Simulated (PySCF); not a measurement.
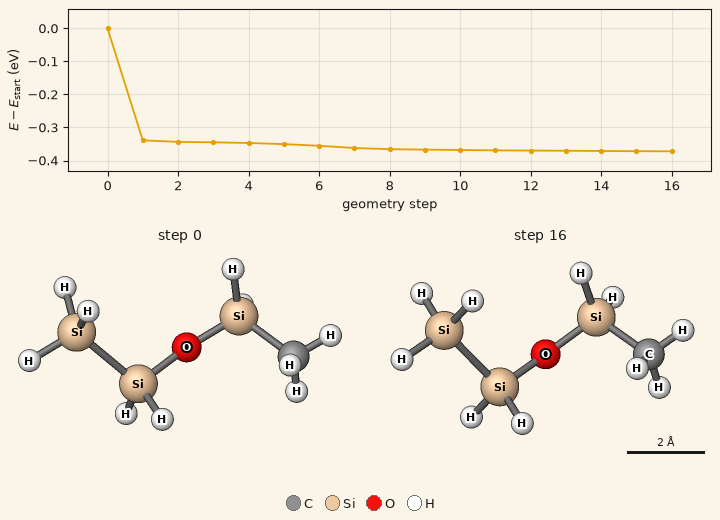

First and last geometry of a relaxation of CH10OSi3, with the history of the run. A ball-and-stick model, seen at a tilt.

The start comes from GFN2-xTB. Its atoms were then displaced at random by about 0.01 Å.

The calculation used PBE0-D3(BJ)/def2-SVP geometry optimisation, gas phase in PySCF. 

Question: Read the history and describe the run.

Answer: It converged. The energy falls by 0.372 eV in 16 geometry steps. The atom that moves furthest after the best rigid fit is an H atom (0.73 Å). By element the largest moves are H 0.73 Å, O 0.52 Å, Si 0.24 Å, C 0.21 Å. Some distances before and after: Si–Si 2.267 → 2.348 Å, O–Si 1.608 → 1.665 Å, H–Si 1.448 → 1.497 Å, C–H 1.057 → 1.101 Å. Among the angles between lasting bonds that change: Si–O–Si 167.2° → 143.6°, Si–Si–H 117.7° → 110.4°, O–Si–H 103.7° → 110.4°.

The PBE0-D3(BJ)/def2-SVP geometry optimisation behind this (15 atoms in its input) took 2.9 min on one thread of Arm Neoverse N1, with a peak memory of 0.56 GiB. The host was shared with other jobs.
